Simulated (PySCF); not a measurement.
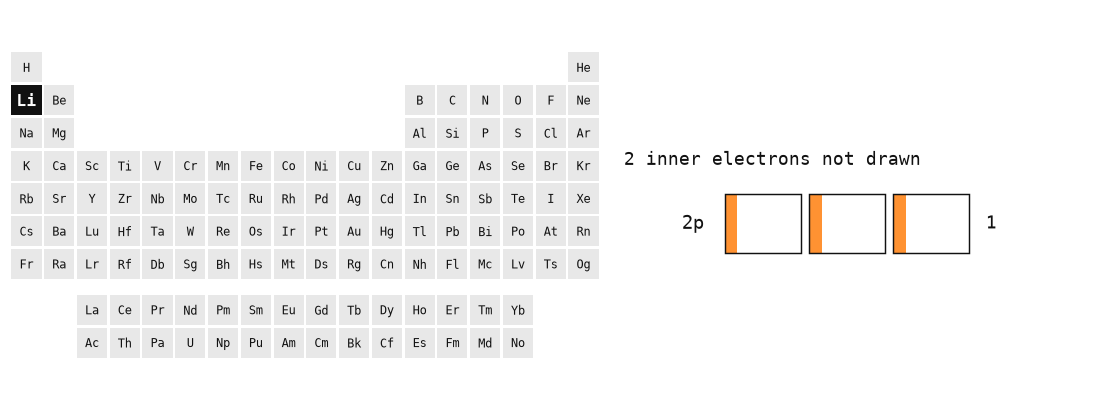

**Figure 1.** Left, the place of lithium in the periodic table; right, the outer shells of the nominal configuration: a box for each of the 2l + 1 orbitals, shaded by the share of the shell that is filled, with the electron count at the right.

Run report: Li, atomic calculation

- system: Li, configuration 1s2 2p1, multiplicity 2.
- method: unrestricted wB97X-V, def2-QZVPPD, non-relativistic, point nucleus (PySCF)

### Input file
```python
from pyscf import gto, scf, dft, mp, cc
import basis_set_exchange as bse
mol = gto.M(atom="Li 0 0 0", charge=0, spin=1, symmetry="D2h",
            basis=gto.basis.parse(bse.get_basis("def2-QZVPPD", elements=["Li"], fmt="nwchem")))
mf = dft.UKS(mol, xc="WB97X_V")
mf.irrep_nelec = {'Ag': (1, 1), 'B2u': (1, 0)}
mf.kernel()
```

The script is an equivalent of what the driver set up; the driver started from orbitals of its own, so the log can be shorter than this script's would be, and it computed the properties (radii, ⟨L²⟩, response) afterwards. It held the occupations shell by shell, which the script's counts by irreducible representation don't always enforce.

### The program's output (extracts)
```
damping factor = 0
level_shift factor = 0
DIIS = <class 'pyscf.scf.diis.CDIIS'>
diis_start_cycle = 1
diis_space = 10
diis_damp = 0
SCF conv_tol = 1e-09
SCF conv_tol_grad = None
number electrons alpha = 2  beta = 1
XC functionals = WB97X_V
    N. Mardirossian and M. Head-Gordon.,  Phys. Chem. Chem. Phys. 16, 9904-9924 (2014)
NLC functional = WB97X_V
cycle= 1 E= -7.41279513686557  delta_E= -0.0011  |g|= 0.00679  |ddm|= 0.0734
cycle= 2 E= -7.41287814534763  delta_E= -8.3e-05  |g|= 0.00217  |ddm|= 0.0169
cycle= 3 E= -7.41290400893322  delta_E= -2.59e-05  |g|= 0.000817  |ddm|= 0.0124
cycle= 4 E= -7.41290978016293  delta_E= -5.77e-06  |g|= 0.000112  |ddm|= 0.00949
cycle= 5 E= -7.41290988262072  delta_E= -1.02e-07  |g|= 2.57e-05  |ddm|= 0.00151
cycle= 6 E= -7.41290988758697  delta_E= -4.97e-09  |g|= 2.3e-06  |ddm|= 0.000406
cycle= 7 E= -7.41290988760254  delta_E= -1.56e-11  |g|= 3.27e-07  |ddm|= 2.11e-05
converged SCF energy = -7.41290988760254  <S^2> = 0.75001059  2S+1 = 2.0000106
```

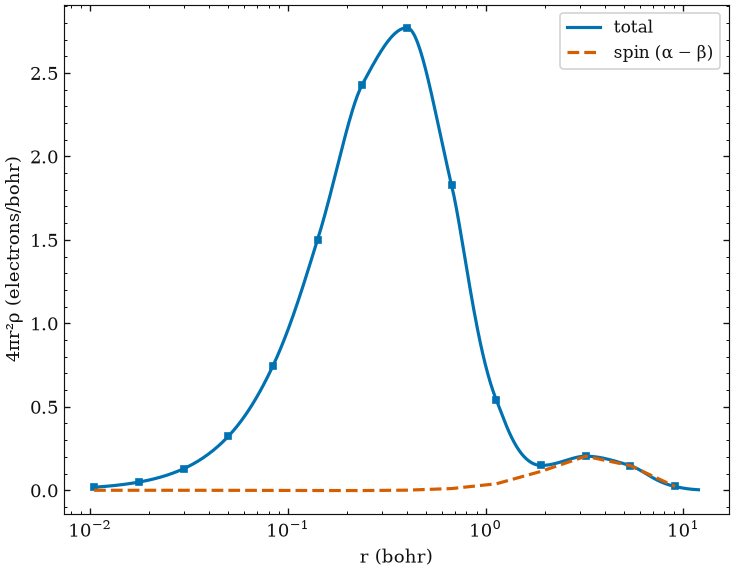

**Figure 2.** Spherically averaged radial density 4πr²ρ of the mean field and its spin part; markers are the stored points, which are sparse, and the line is a monotone interpolation between them. The largest stored value is 2.77 electrons/bohr at r = 0.40 bohr. Root-mean-square radii of the shells: 1s 0.676, 2p 5.03 bohr.

### Summary

```tsv
quantity	value
outcome	converged
total energy	−7.412910 hartree
kinetic energy	7.390981 hartree
⟨S²⟩	0.750
⟨L²⟩	2.00
SCF iterations	7
hardware	1 CPU thread, shared host
CPU time	2.4 s (integrals apart)
```

### Remarks

This is not the ground configuration of the species. To bear in mind: unstable response matrix: no polarizability.
